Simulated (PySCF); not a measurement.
# C7H8F2: what the fields show

```
atom    x (Å)    y (Å)    z (Å)
   F  -2.8537   0.1733  -0.0199
   C  -1.8835  -0.1271   0.8872
   F  -2.1354  -1.4082   1.2745
   C  -0.5290   0.0143   0.3087
   C   0.2106  -0.6385  -0.8987
   C   0.5766   0.7683  -1.3946
   C   0.3315   1.2182   0.0335
   C   0.8338   0.1105   0.9402
   C   1.3730  -0.9875   0.0427
   H  -2.0392   0.5216   1.7663
   H  -0.2107  -1.3778  -1.5682
   H  -0.1625   1.1783  -2.0790
   H   1.5784   0.8994  -1.8026
   H   0.1869   2.2269   0.3813
   H   1.0713   0.2774   1.9771
   H   1.2650  -1.9693   0.4976
   H   2.3801  -0.8678  -0.3559
```

Geometry: GFN2-xTB.

Computed with PBE0/pcSseg-1, SCF density, gas phase, non-relativistic (PySCF).

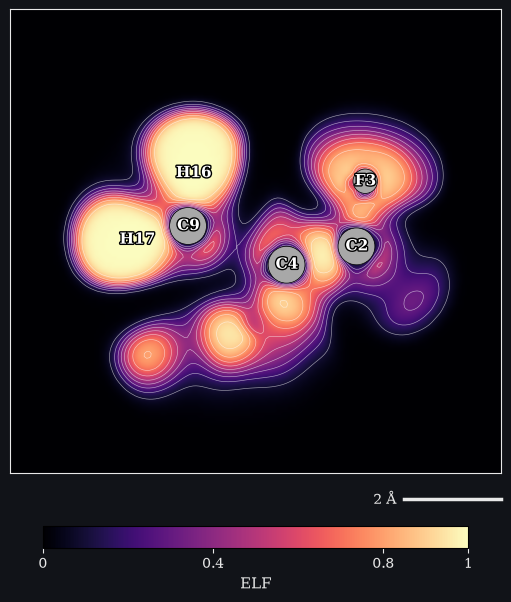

Figure 1. ELF on the plane of atoms H16, C9 and H17. Grey discs cover the atomic cores.

> Describe what can be read from this map.

- The section cuts through C, F and H sites.
- C–F (1.36 Å): the ELF peaks at about 0.85 between the atoms, as expected for a shared but strongly polarised pair.
- C–C (1.48 Å): the ELF peaks at about 0.95 between the atoms; a shared electron pair.
- C–H (1.09 Å): the ELF climbs to about 1 towards the hydrogen, as it does in any bond to H (a covalent bond by its length).
- The ELF also peaks beside F3, away from the bonds: lone-pair regions.

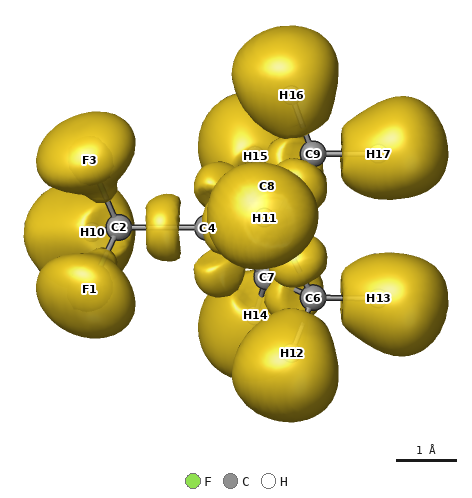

Figure 2. Isosurface of the ELF at 0.75 (yellow), seen across its widest extent. Only the valence region is drawn (cores and ρ < 0.01 e/Å³ removed).

> Identify the bonds, lone pairs and shells in this picture.

The ELF exceeds this value in nine regions between bonded C–C atoms (shared pairs), eight regions around hydrogen nuclei and two regions on F in which the atom's valence shell and bonds are merged.

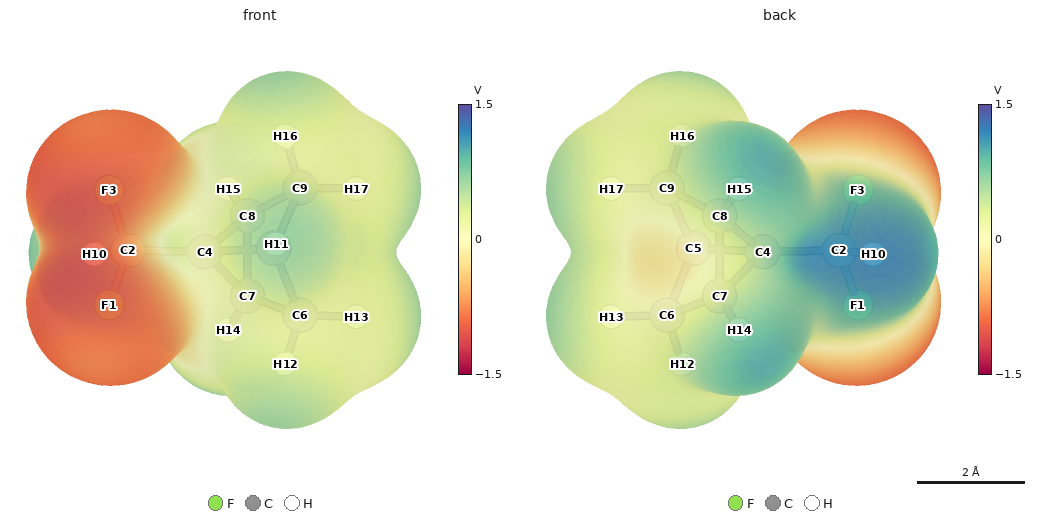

Figure 3. The electrostatic potential painted on the density surface at 0.002 e/bohr³, seen from the front and from behind; the colour scale runs from red (negative) to blue (positive).

> Describe the electrostatic potential map.

The most negative region (about −1.1 V, or −25 kcal/mol for a unit charge) lies over F1 and F3, the most positive (about +1.2 V, or +28 kcal/mol for a unit charge) over the C and H atoms.

> What dipole moment does the calculation give?

Its dipole moment is 2.33 D.

The PBE0/pcSseg-1 NMR shielding run behind this (17 atoms in its input) took 40 s on one thread of Intel Xeon Platinum 8488C, with a peak memory of 0.86 GiB. The host was shared with other jobs.
